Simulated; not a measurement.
Atomic calculation for K

- system: atomic potassium (K) in the configuration [Ar] 4s1 (both spins equally filled).
- method: scalar-relativistic Kohn-Sham, PBE, spin-polarised, spherical densities, finite nucleus (the in-house radial solver)

The input:
```
Z 19
configuration [Ar] 4s0.5 4s0.5
relativity scalar-relativistic
functional pbe,pbe
spin polarised
nucleus finite rms 3.4349 fm
c 137.035999084
```

Energies in input and log are in hartree, lengths in bohr (the nuclear radius in fm).

Output:
```
1s      1   1.0000        -129.44002330
2s      1   1.0000         -12.98738464
2p      1   3.0000         -10.29418079
3s      1   1.0000          -1.29883312
3p      1   3.0000          -0.69138619
4s      1   0.5000          -0.08522288
1s      2   1.0000        -129.44002330
2s      2   1.0000         -12.98738464
2p      2   3.0000         -10.29418079
3s      2   1.0000          -1.29883312
3p      2   3.0000          -0.69138619
4s      2   0.5000          -0.08522288
Etot -602.0858973142285
Ekin 605.6952982207891
Encl -1432.8583242809786
Eh 258.431798901339
Exc -33.35467015537796
err 1.1698704163707445e-09
it 17
```

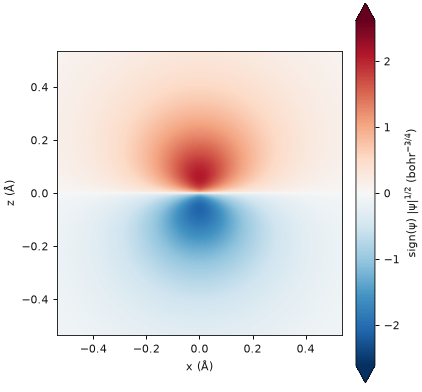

One occupied orbital is shown. In the xz plane through the nucleus, the colour gives the signed square root of ψ. (1 bohr = 0.529 Å.) The radial function comes from the spherical calculation and is multiplied by a real spherical harmonic; the overall sign is chosen so that the largest lobe of P(r) is positive; at the scalar-relativistic level it is the large component. It is 2p(z). It has the nodal plane xy and no radial node. The maximum of P² lies at 0.263 bohr, ⟨r⟩ = 0.351 bohr, 90 % of the charge lies within 0.579 bohr, and the eigenvalue is −280.1 eV, with 6 electrons in the shell.

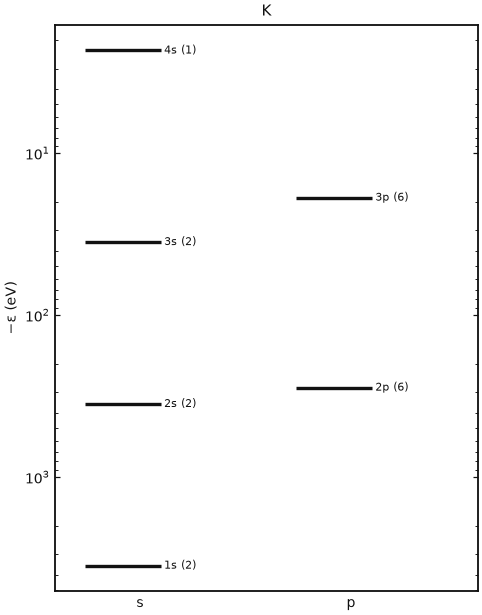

All occupied levels, on a logarithmic scale of binding energy, are drawn by angular momentum (occupations in brackets). The highest occupied level is 4s at −2.32 eV. The highest 4 occupied levels, from the top down, are 4s (−2.32 eV), 3p (−18.8 eV), 3s (−35.3 eV), 2p (−280.1 eV).

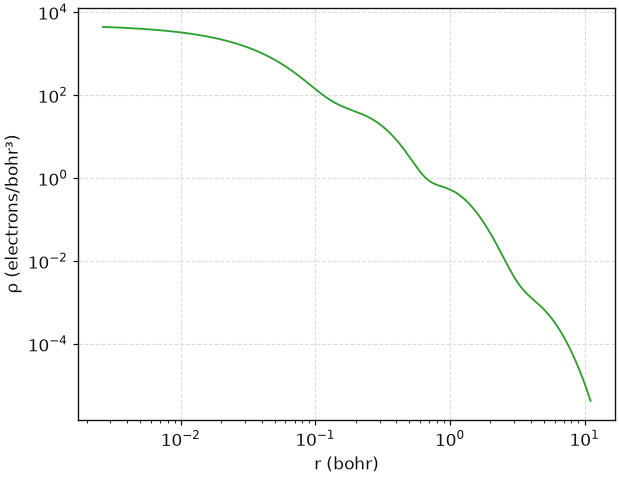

The electron density ρ(r) on a logarithmic scale. The density falls from 4400 electrons/bohr³ at the inner end (r = 0.0026 bohr) to 0.001 at r = 4.39 bohr, a common measure of the size of an atom or ion. The highest occupied orbital, 4s (⟨r⟩ = 5.01 bohr, −2.32 eV), is also the most diffuse and sets the fall-off far out: over the last part drawn ln ρ falls by 0.89 per bohr, against 2√(−2ε) = 0.83 for the pure exponential. The steps in the slope mark the shells; the radial density has its minima at 0.13 and 0.72 bohr.

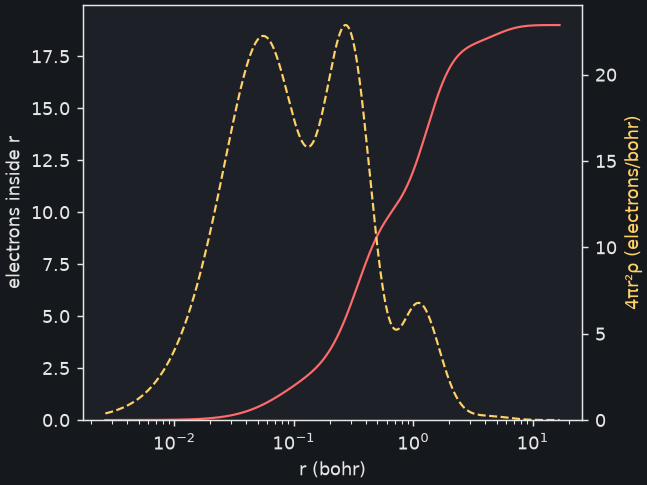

The number of electrons inside radius r (solid) and the radial density 4πr²ρ (dashed). The count levels off at 19 electrons. Half of them lie within 0.575 bohr, 90 % within 2.09 bohr and 99 % within 6.57 bohr. The radial density has minima at 0.131 and 0.724 bohr, where the count stands at 2.2 and 10.4; these part the shells that the density resolves.

Key numbers:

| quantity | value |
| --- | --- |
| outcome | converged |
| total energy | −602.085897 hartree |
| kinetic energy | 605.695298 hartree |
| electron–nucleus energy | −1432.8583 hartree |
| Hartree energy | 258.431799 hartree |
| exchange–correlation energy | −33.354670 hartree |
| radius at density 0.001 e/bohr³ | 4.39 bohr |
| SCF iterations | 17 |
| hardware | 1 CPU thread, shared host |

Cost: the run behind this took 0.26 s on one thread (processor not recorded).
